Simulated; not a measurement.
# Scatterers in a linear Ti chain, part 2 of 6

Which defect blocks the current most, and in which spin?

DFT PBE, plane waves, PAW; relaxation of a chain's period (the session's first sound run).

So far, absolute moment (μB): step 2 (the relaxed wire) 3.02.

## (3) The perfect wire

This step: DFT PBE, plane waves, PAW; channels and complex bands of a perfect chain.

At the relaxed period the Bloch states of the perfect chain are found at each energy: those that move forward count the open channels, and those that decay describe how a disturbance dies away inside the wire itself. An energy step of 0.035 eV is under the 0.039 eV that the program asks for its thermal average at 300 K.

input.yaml

```yaml
crystal:
  lattice:
    - [7.5, 0.0, 0.0]
    - [0.0, 7.5, 0.0]
    - [0.0, 0.0, 2.6307414866]
  atoms:
    - { symbol: Ti, position: [0.5, 0.5, 0.0], spin: 1.94 }
magnetization:
  spin_polarized: true
kpoints:
  mp_grid: { grid: [1, 1, 31] }
scf:
  occupations: { method: fermi_dirac, width: 0.05 }
hamiltonian:
  xc: pbe
output:
  transmission:
    e_range: [-2, 2]
    de: 0.035
    kmesh: [1, 1]
    reduced_basis: true
    leads: [[0, 0]]
```

Started as:

```bash
> dft run input.yaml --threads 4 --pin off --max-ram 8192MiB --backend cpu --events-out ev --progress --plain --runs-dir out
```

Numbers of over 12 decimals in the logs are rounded to 6 here.

What it wrote:

```text
[...]
Crystal: 1 atoms, lattice volume = 147.979 Å³
Basis set: ecut = 420 eV, 2913 PW (Γ)
Bands: 11, of which v1, the nominal top of the filled ones, is band 6 counted from 1 (5 counted from 0)
Symmetry: 16 space group operations
[...]
k-points: 16 of 31
[...]
Starting moments: Σ|m| = 1.94 μB on 1 of 1 site
[...]
SCF iter   1: F=—  HF=-2495.559752 eV  |F-HF|=—  |Δ(HF+E_count)|=         —  Δρ=1.35e-2 (↑1.35e-2 ↓8.39e-3)  dr2=1.44e0  dr2_m=2.16e-2  M=2.398 μB ∫|m|=2.398 μB  β_m=0.30  ethr=3.10e-3  ⟨swp⟩=5.2  Hψ=2077  notcnv=0
[...]
SCF iter  10: F=-2495.989899 eV  HF=-2495.989899 eV  |F-HF|=2.08e-9  |Δ(HF+E_count)|=   1.42e-8  Δρ=2.20e-6 (↑2.20e-6 ↓1.24e-6)  dr2=2.87e-9  dr2_m=3.71e-9  M=3.019 μB ∫|m|=3.019 μB  ethr=3.97e-10  ⟨swp⟩=1.9  Hψ=1041  notcnv=0
SCF 1 converged in 10 iterations: F = -2495.989899 eV  dr2 = 2.87e-9
[...]
the search or the solves at the SCF's close seem to have found levels that the self-consistency loop had missed (the run counts 4). By its estimate they hold under 1e-12 electrons; where the run keeps them, the occupations were computed again with them
transmission: 8 of 48 steps passed
transmission: 12 of 48 steps passed
[...]
transmission: 48 of 48 steps passed
SCF converged after 10 iterations
Magnetization: 3.0195 μB (7.5097 up, 4.4903 down)
Absolute magnetization: 3.0195 μB (∫|ρ↑−ρ↓|)
[...]
Per-site moments (μB) at R_I (Å): [(1.936313, 1.085181)]
Free energy (F): -2495.989899 eV
[...]
Internal energy: -2495.967363 eV  (E = F + TS)
E sigma→0 (E₀):  -2495.978631 eV
Entropy (-TS):   -0.022536 eV (-22.536 meV/atom)
Fermi energy:    -1.267585 eV
[...]
--- Band table (eV; the first three rows and the last of 32) ---
  k-point 0 ↑: bands = [... 2 lower, -35.4014, -34.8698, -4.6933, -2.4954, -1.6997, -1.6423, -0.4173, -0.4173, ... 1 higher]
  k-point 1 ↑: bands = [... 2 lower, -35.4004, -34.8789, -4.6568, -2.4754, -1.6907, -1.6338, -0.4699, -0.4699, ... 1 higher]
  k-point 2 ↑: bands = [... 2 lower, -35.3974, -34.9058, -4.5479, -2.4156, -1.6640, -1.6085, -0.6053, -0.6053, ... 1 higher]
  k-point 15 ↓: bands = [... 2 lower, -33.4214, -33.4214, -0.8914, -0.8914, 1.0622, 1.0670, 1.3299, 2.3621, ... 1 higher]
--- Transmission ---
  basis      : 497 plane waves across, 4 finite elements along
  points     : 1, standing for a mesh of 1 x 1
  filling    : by the input's occupations and mesh, since the crystals that have channels conduct as metals do. If one of these is a semiconductor, that mesh has misplaced its level
  energies   : 115 from -2.000000 to 1.990000 eV about the Fermi level, 0.035000 eV apart; the leads are filled to 0.000000 eV, and channels, transmission and decay are at -0.005000 eV
  crystal 0  : Ti1, at the sites [0, 0], period 2.6307 Å: whole cells are its period
    offset         : up to 0.0000 Å between an atom of the period and one for which it stands
    filled         : 3.7 meV over the level at which it is neutral
    channels       : 6.000000e0 up, 1.000000e0 down
    conductance    : 4.8210e14 S/m² at 300 K; may be off by some 0.0 % by where its bands' edges are placed, 0.0 % from the distance to neutral
```

It took 27 s on 4 threads of Intel Xeon Platinum 8488C (Sapphire Rapids), shared host; peak memory 0.66 GiB.

This step gave:

```
energy at zero smearing                                   : -2495.9786 eV
total moment                                              : 3.019 μB
absolute moment                                           : 3.019 μB
channels at the energy nearest the Fermi level, spin up   : 6
channels at the energy nearest the Fermi level, spin down : 1
conductance of the lead as this run defines it            : 3.500 G₀
band gap                                                  : 0 eV
```

Table of open channels of the lead by energy, zero at the Fermi level:

```tsv
energy (eV)	spin up	spin down
-2.0000	1	0
-1.7550	1	1
-1.5100	3	1
-1.2650	3	1
-0.9850	4	1
-0.7400	4	1
-0.4950	4	1
-0.2500	6	1
-0.0050	6	1
0.2400	6	1
0.4850	6	4
0.7650	4	4
1.0100	1	4
1.2550	1	5
1.5000	1	6
1.7450	3	6
```

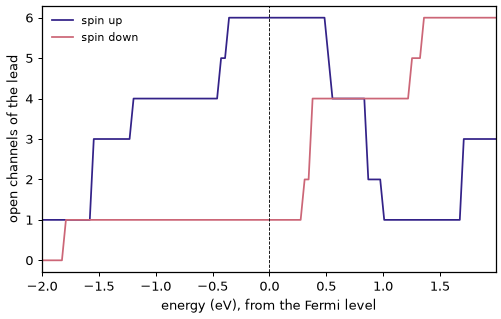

Open channels of the lead against energy.

Spin up; the slowest values at each energy, most degenerate partners merged, listed up to 1.5 1/Å. Table of Im kz of the slowest decaying states by energy, zero at the Fermi level:

```tsv
energy (eV)	decay 1 (Å⁻¹)	decay 2 (Å⁻¹)	decay 3 (Å⁻¹)	decay 4 (Å⁻¹)
-2.000	0.381	0.473	0.877	0.914
-1.510	0.288	0.752	0.789	1.01
-0.985	0.564	0.605	0.941	1.08
-0.495	0.201	0.284	0.870	1.01
-0.005	0.794	0.942	1.13	1.29
0.485	0.715	0.866	1.06	1.24
1.010	0.0569	0.120	0.487	0.491
1.500	0.132	0.246	0.575	0.645
```

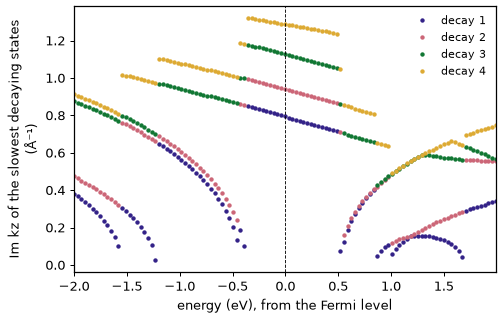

Im kz of the slowest decaying states against energy.

Spin down; the slowest values at each energy, most degenerate partners merged, listed up to 1.5 1/Å. Im kz of the slowest decaying states against energy, zero at the Fermi level:

```tsv
energy (eV)	decay 1 (Å⁻¹)	decay 2 (Å⁻¹)	decay 3 (Å⁻¹)	decay 4 (Å⁻¹)
-2.000	0.175	0.767	0.831	1.11
-1.510	0.680	0.752	1.04	1.11
-0.985	0.572	0.651	0.955	1.02
-0.495	0.450	0.531	0.863	0.928
-0.005	0.278	0.359	0.752	0.817
0.485	0.608	0.674	0.830	0.952
1.010	0.359	0.439	0.732	0.871
1.500	0.621	0.787	1.03	1.18
```

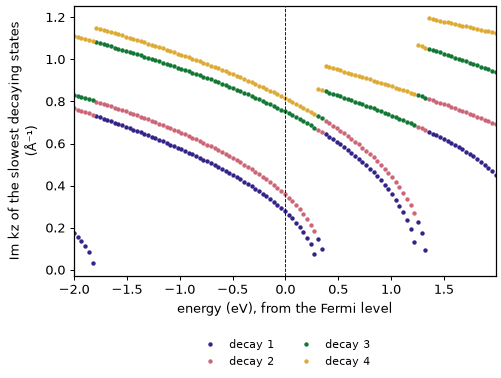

Im kz of the slowest decaying states against energy.

By hand: the program gives 4.8210 × 10^14 S/m² over the cell's cross-section of 56.25 Å² = 5.625 × 10^-19 m², so one cell conducts 2.712 × 10^-4 S. Divided by G0 = 2e²/h = 7.748 × 10^-5 S this is 3.50 G0, a resistance of 3.69 kΩ.

At the computed energy nearest the Fermi level there are 6 spin-up and 1 spin-down channels, and the thermal average gives 3.50 G₀.

## (4) Transmission between the leads, 12 atoms, defect one atom moved sideways, not relaxed

This step: DFT PBE, plane waves, PAW; transmission of a junction in a chain.

System of this step: linear Ti chain, one atom moved sideways, not relaxed. The cell holds 12 atoms: 12 Ti. Its edges and angles: a = 7.500 Å, b = 7.500 Å, c = 31.569 Å, α = 90.0°, β = 90.0°, γ = 90.0°. Regions: held atoms, 8 atoms (8 Ti); free atoms, 4 atoms (4 Ti). Vacuum lies along a and b. The structure's axis is c.

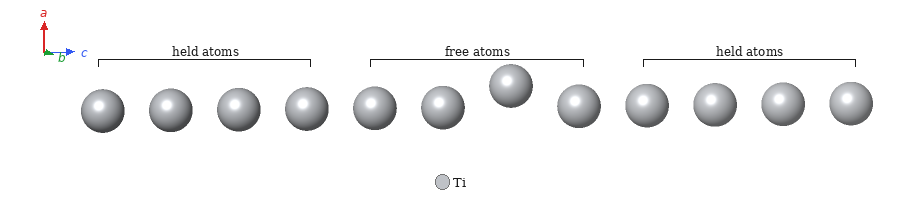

The cell of this step (titanium light grey).

The cell is now read as a scatterer between two semi-infinite leads, named by two sites one period apart. The scattering states in its self-consistent potential are matched to the leads' states at each energy. One point across is taken, as for a wire in vacuum.

input.yaml

```yaml
crystal:
  lattice:
    - [7.5, 0.0, 0.0]
    - [0.0, 7.5, 0.0]
    - [0.0, 0.0, 31.5688978395]
  atoms:
    - { symbol: Ti, position: [0.5, 0.5, 0.0], spin: 1.94 }
    - { symbol: Ti, position: [0.5, 0.5, 0.083333333], spin: 1.94 }
    - { symbol: Ti, position: [0.5, 0.5, 0.166666667], spin: 1.94 }
    - { symbol: Ti, position: [0.5, 0.5, 0.25], spin: 1.94 }
    - { symbol: Ti, position: [0.5, 0.5, 0.333333333], spin: 1.94 }
    - { symbol: Ti, position: [0.5, 0.5, 0.416666667], spin: 1.94 }
    - { symbol: Ti, position: [0.606666667, 0.5, 0.5], spin: 1.94 }
    - { symbol: Ti, position: [0.5, 0.5, 0.583333333], spin: 1.94 }
    - { symbol: Ti, position: [0.5, 0.5, 0.666666667], spin: 1.94 }
    - { symbol: Ti, position: [0.5, 0.5, 0.75], spin: 1.94 }
    - { symbol: Ti, position: [0.5, 0.5, 0.833333333], spin: 1.94 }
    - { symbol: Ti, position: [0.5, 0.5, 0.916666667], spin: 1.94 }
magnetization:
  spin_polarized: true
kpoints:
  mp_grid: { grid: [1, 1, 4] }
scf:
  occupations: { method: fermi_dirac, width: 0.05 }
hamiltonian:
  xc: pbe
output:
  transmission:
    e_range: [-2, 2]
    de: 0.035
    kmesh: [1, 1]
    reduced_basis: true
    leads: [[11, 0]]
  dos: { projected: true, e_range: [-4, 3] }
  write_potential: true
  write_density: true
  volumetric_format: npy
  elf: true
```

What it wrote:

```text
[...]
Crystal: 12 atoms, lattice volume = 1775.751 Å³
Basis set: ecut = 420 eV, 34681 PW (Γ)
Bands: 101, of which v1, the nominal top of the filled ones, is band 72 counted from 1 (71 counted from 0)
Symmetry: 4 space group operations
[...]
k-points: 3 of 4
[...]
Starting moments: Σ|m| = 23.28 μB on 12 of 12 sites
[...]
SCF iter   1: F=—  HF=-29945.606313 eV  |F-HF|=—  |Δ(HF+E_count)|=         —  Δρ=1.89e-2 (↑1.89e-2 ↓6.52e-3)  dr2=1.98e1  dr2_m=1.20e0  M=31.006 μB ∫|m|=31.007 μB  β_m=0.30  ethr=3.10e-3  ⟨swp⟩=8.3  Hψ=2567  notcnv=0
[...]
SCF iter   5: F=—  HF=-29951.951238 eV  |F-HF|=—  |Δ(HF+E_count)|=   7.80e-2  Δρ=6.73e-4 (↑6.73e-4 ↓3.47e-4)  dr2=1.04e-2  dr2_m=2.64e-3  M=35.700 μB ∫|m|=35.700 μB  β_m=0.82  ethr=2.75e-5  ⟨swp⟩=14.0  Hψ=5916  notcnv=0
automatic band count: the SCF goes on with 118 bands, as 101 were too few: the levels above may hold too much charge
SCF iter   6: F=—  HF=-29951.972100 eV  |F-HF|=—  |Δ(HF+E_count)|=   2.09e-2  Δρ=8.12e-4 (↑8.12e-4 ↓9.71e-5)  dr2=3.42e-3  dr2_m=2.82e-3  M=35.903 μB ∫|m|=35.903 μB  β_m=0.91  ethr=7.20e-6  ⟨swp⟩=2.7  Hψ=1342  notcnv=0  defer=73
[...]
SCF iter  30: F=-29952.219781 eV  HF=-29952.219781 eV  |F-HF|=4.17e-9  |Δ(HF+E_count)|=   2.16e-8  Δρ=4.65e-7 (↑4.65e-7 ↓1.19e-7)  dr2=5.88e-9  dr2_m=9.12e-10  M=35.915 μB ∫|m|=35.915 μB  ethr=1.83e-11  ⟨swp⟩=7.2  Hψ=2666  notcnv=0
SCF 1 converged in 30 iterations: F = -29952.219781 eV  dr2 = 5.88e-9
[...]
transmission: 80 of 480 steps passed
transmission: 120 of 480 steps passed
[...]
transmission: 480 of 480 steps passed
Bands: 118, of which v1, the nominal top of the filled ones, is band 72 counted from 1 (71 counted from 0)
Symmetry: 2 space group operations
[...]
Starting moments: Σ|m| = 23.28 μB on 12 of 12 sites; this step starts from the density that it was given
[...]
SCF iter   4: F=—  HF=-29952.218896 eV  |F-HF|=—  |Δ(HF+E_count)|=   2.08e-3  Δρ=3.62e-4 (↑3.62e-4 ↓4.18e-5)  dr2=1.07e-2  dr2_m=5.05e-4  M=35.898 μB ∫|m|=35.898 μB  ethr=6.94e-7  ⟨swp⟩=1.0  Hψ=2071  notcnv=0
an SCF along what the orbitals of the run's state read of its open shells (or to have them read: on a GPU, or by another smearing), with 2 of the crystal's symmetry operations given up, reached no lower state that the run goes on to. This is no proof of a minimum
[...]
SCF iter   3: F=—  HF=-29952.214612 eV  |F-HF|=—  |Δ(HF+E_count)|=   2.59e-2  Δρ=1.49e-3 (↑1.49e-3 ↓1.10e-4)  dr2=2.69e-1  dr2_m=8.21e-3  M=35.949 μB ∫|m|=35.949 μB  ethr=3.18e-6  ⟨swp⟩=1.0  Hψ=2184  notcnv=0
[...]
at 9 of the mixer's solves, the last at iteration 20, it left a direction of its history that read negative out of its fit and stepped the other way along it
WARN: The output density's exchange-correlation potential varies sharply where the density is thin. Do not read a vacuum level from v_tot or v_xc, or from such a field of the output density. On a cell that repeats whose density bears no net charge and no dipole along the vacuum's axis use v_es (v_loc + v_h of the components); under efield.dipole_correction with no amplitude use v_es + v_field, which holds any externa [...]
SCF converged after 30 iterations
Magnetization: 35.9151 μB (89.9575 up, 54.0425 down)
Absolute magnetization: 35.9151 μB (∫|ρ↑−ρ↓|, with the PAW one-centre terms)
[...]
Per-site moments (μB) at R_I (Å): [(1.945136, 1.085181), (1.943879, 1.085181), (1.942554, 1.085181), (1.945666, 1.085181), (1.938062, 1.085181), (1.926735, 1.085181), (2.002685, 1.134248), (1.926735, 1.085181), (1.938062, 1.085181), (1.945666, 1.085181), (1.942554, 1.085181), (1.943879, 1.085181)]
Free energy (F): -29952.219781 eV
[...]
Internal energy: -29952.055177 eV  (E = F + TS)
E sigma→0 (E₀):  -29952.137479 eV
Entropy (-TS):   -0.164604 eV (-13.717 meV/atom)
Fermi energy:    -1.250754 eV
[...]
--- Band table (eV; the first three rows and the last of 6) ---
  k-point 0 ↑: bands = [... 68 lower, -1.9926, -1.9582, -1.8253, -1.7964, -1.7237, -1.7191, -1.6516, -1.6085, ... 42 higher]
  k-point 1 ↑: bands = [... 68 lower, -2.0532, -1.9280, -1.8642, -1.8489, -1.8047, -1.6955, -1.6617, -1.6289, ... 42 higher]
  k-point 2 ↑: bands = [... 68 lower, -2.0679, -2.0193, -1.9672, -1.9226, -1.7300, -1.7123, -1.6454, -1.6231, ... 42 higher]
  k-point 2 ↓: bands = [... 68 lower, -0.3243, -0.2643, -0.2332, -0.2141, 0.0015, 0.0337, 0.0522, 0.0549, ... 42 higher]
--- Transmission ---
  basis      : 497 plane waves across, 40 finite elements along
  points     : 1, standing for a mesh of 1 x 1
[...]
crystal 0  : Ti1, at the sites [11, 0], period 2.6307 Å, over 28.94 Å; its Hamiltonian steps by up to 9.4 meV
[...]
filled         : 83.9 meV under the level at which it is neutral
    channels       : 6.000000e0 up, 1.000000e0 down
[...]
junction   : crystal 0 to crystal 0, 0.62 to 29.56 Å
    transmission   : 2.771142e0 up, 9.997453e-1 down
    error estimate : 1.278002e-3 up, 3.965771e-5 down from the reduction of the transverse basis, at the most 7.102935e-3 at 0.485000 eV
    conductance    : 2.5949e14 S/m² at 300 K (2.6082e14 on every other energy)
    error estimate : 0.5 % from the energy spacing and 0.0 % from band edges of the leads and from resonances (wavevectors taken as independent; lower de), 0.0 % from the reduction of the transverse basis, 0.6 % from the steps of its leads' Hamiltonians or their offsets (lay more layers), 4.0 % from the distance to neutral
    resistance     : 3.8798e-6 Ω µm² beyond half of each lead's own
```

Elapsed: 4.7 min, on 4 threads; peak memory 4.5 GiB.

Numbers from this step:

- energy at zero smearing: -29952.1375 eV
- total moment: 35.92 μB
- absolute moment: 35.92 μB
- transmission at the energy nearest the Fermi level, spin up: 2.771
- transmission at the energy nearest the Fermi level, spin down: 0.9997
- step of the lead's Hamiltonian: 9.4 meV
- conductance of the junction: 1.884 G₀

Table of transmission by energy, zero at the Fermi level:

```tsv
energy (eV)	spin up	spin down
-2.0000	0.998	0
-1.7550	0.999	0.803
-1.5100	1.000	0.974
-1.2650	1.34	0.997
-0.9850	3.08	0.999
-0.7400	3.73	0.996
-0.5300	3.91	0.996
-0.4950	3.89	0.996
-0.3550	3.77	0.997
-0.2500	3.49	0.998
-0.2150	3.70	0.998
-0.0050	2.77	1.000
0.2050	3.00	1.000
0.2400	3.00	1.000
0.4850	3.18	2.08
0.7650	2.17	3.08
1.0100	1.06	3.70
1.2550	0.0487	3.65
1.3250	0.00274	4.52
1.5000	0.0651	4.24
1.7450	0.349	2.94
```

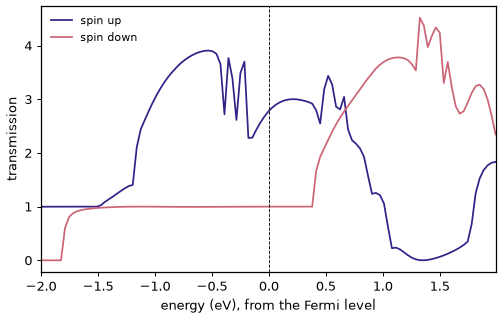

Transmission, plotted against energy.

Table of open channels of the lead by energy, zero at the Fermi level:

```tsv
energy (eV)	spin up	spin down
-2.000	1	0
-1.510	1	1
-0.985	4	1
-0.495	5	1
-0.005	6	1
0.485	5	4
1.010	2	4
1.500	1	5
```

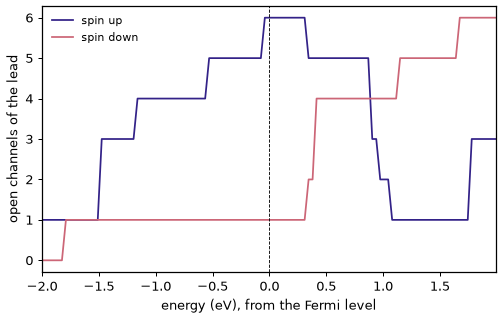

Open channels of the lead, plotted against energy.

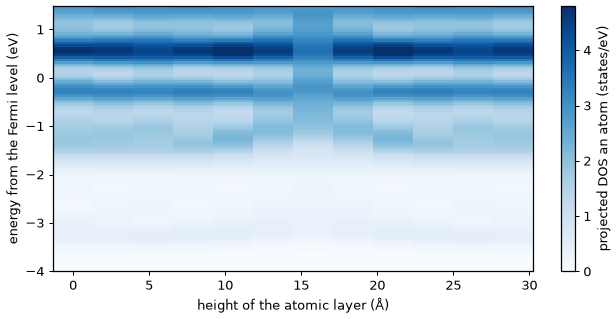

Projected DOS an atom over height of the atomic layer and energy from the Fermi level. Layers: Ti Ti Ti Ti Ti Ti Ti Ti Ti Ti Ti Ti (hydrogen named only where alone); broadened by a Gaussian of 0.15 eV, since few k-points sample the long cell.

Site moment by atom:

```tsv
atom	site moment (μB)
Ti1	1.95
Ti2	1.94
Ti3	1.94
Ti4	1.95
Ti5	1.94
Ti6	1.93
Ti7	2.00
Ti8	1.93
Ti9	1.94
Ti10	1.95
Ti11	1.94
Ti12	1.94
```

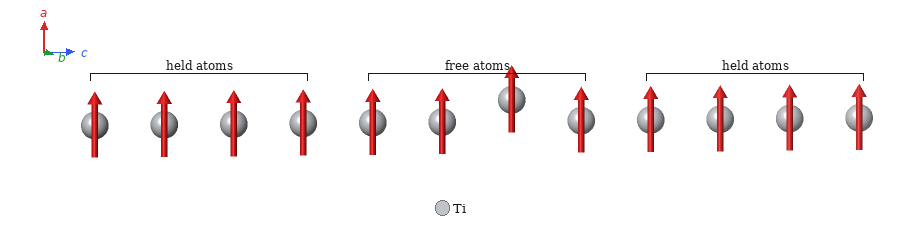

Site moment as arrows, the longest 2.00 μB. Up and down stand for the sign. Arrows give size and sign along the axis of quantisation, drawn up and down the page.

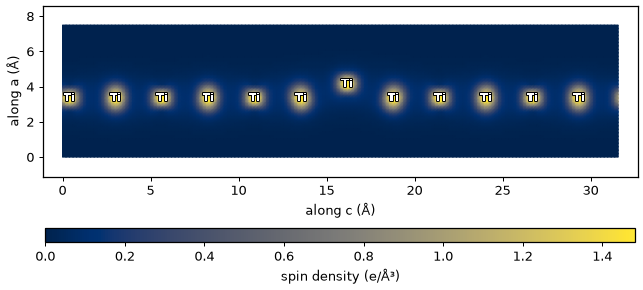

Spin density in the ca plane at fractional y = 0.500, with atoms of Ti within 0.2 Å of it.

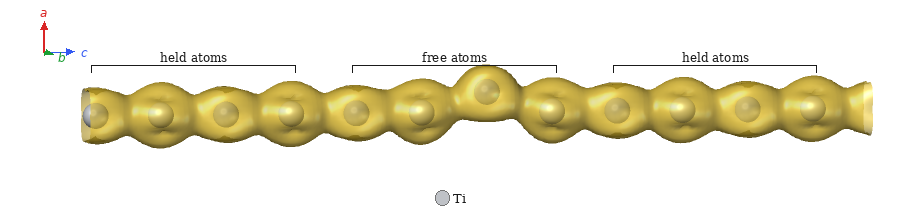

Surface of spin density = 0.074 e/Å³, which holds about 70 % of the integral of its size.

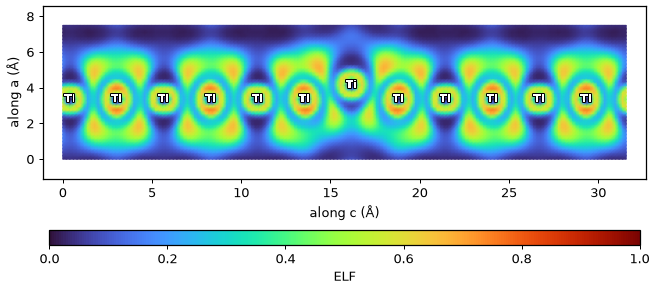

ELF in the ca plane at fractional y = 0.500, with atoms of Ti within 0.2 Å of it. It is the smooth field of the valence electrons, not physical close to the nuclei.

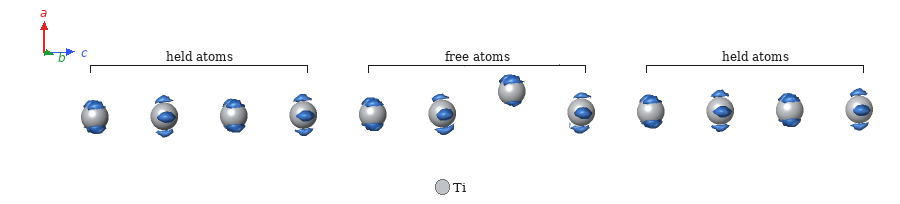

Surface of ELF = 0.68.

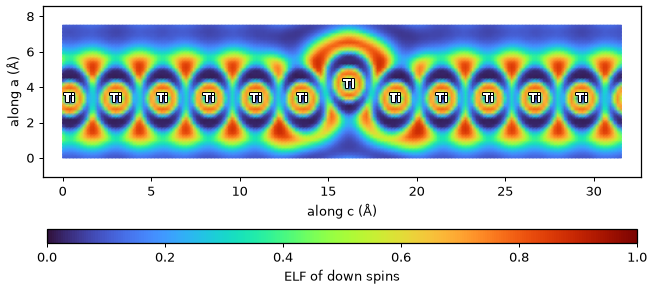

ELF of down spins in the ca plane at fractional y = 0.500, with atoms of Ti within 0.2 Å of it. It is the smooth field of the valence electrons, not physical close to the nuclei.

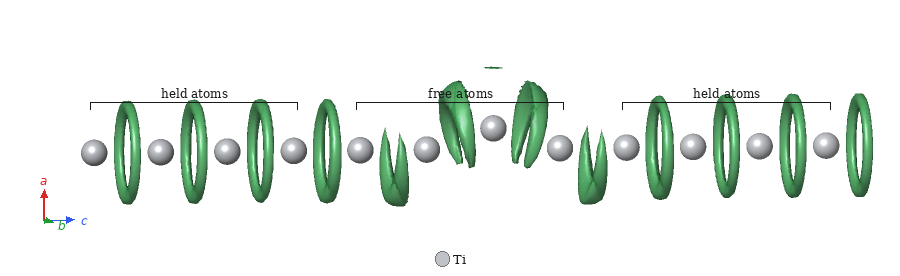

Surface of ELF of down spins = 0.81.

By hand: the program gives 2.5949 × 10^14 S/m² over the cell's cross-section of 56.25 Å² = 5.625 × 10^-19 m², so one cell conducts 1.460 × 10^-4 S. Divided by G0 = 2e²/h = 7.748 × 10^-5 S this is 1.88 G0, a resistance of 6.85 kΩ.

The conductance is 1.88 G₀, with 6 spin-up and 1 spin-down channels open in the lead. The lead's Hamiltonian steps by 9.4 meV, which the program lets pass, though it counts in the error estimate.

[end of part 2 of 6]

[Logs are printed without paths, hosts, clocks, repeated set-up lines and the standing remarks that a program may print on its own settings, such as how far it seeks lower states.]

[Hosts, paths, dates, database ids (printed as entryN), source tags and the programs' standing remarks are cut or masked in the printed files.]
